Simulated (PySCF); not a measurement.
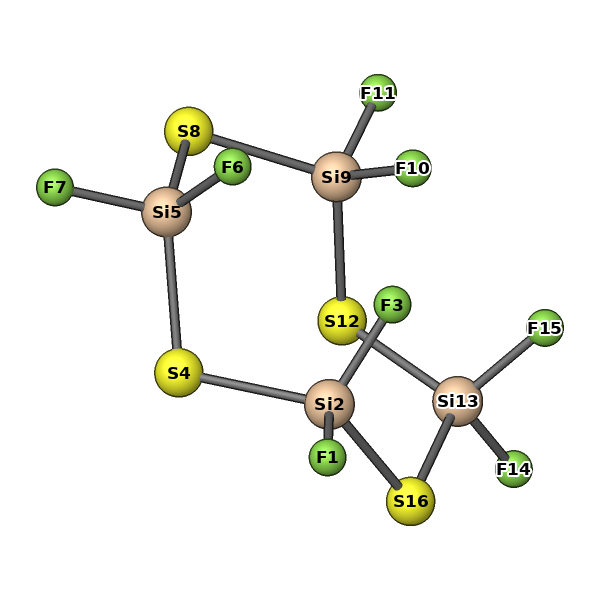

The questions are on IAO charges. The geometry was computed by an optimisation with GFN2-xTB. No frequency run is at hand to confirm it as a minimum. Level of theory: PBE/6-31G*, gas phase (PySCF 2.14.0).

Question: Which atom carries the highest charge (most positive or least negative)?

Answer: Si5, Si13 (1.32 to 1.33 e).

Question: And the lowest?

Answer: F7, F14 (−0.48 e).

Give the IAO charges atom by atom.

```tsv
atom	value (e)
F1	−0.47
Si2	1.31
F3	−0.47
S4	−0.38
Si5	1.33
F6	−0.47
F7	−0.48
S8	−0.36
Si9	1.31
F10	−0.47
F11	−0.47
S12	−0.38
Si13	1.32
F14	−0.48
F15	−0.47
S16	−0.36
```

The geometry is semi-empirical. Around Si such bond lengths and angles can be off by a tenth of an ångström or more and by several degrees, and values that hang on the shape move with them.

Time and hardware: the PySCF run behind this (16 atoms in its input) took 38 s of wall time on one thread of Arm Neoverse V1, with a peak memory of 0.53 GiB. The host was shared with other jobs.
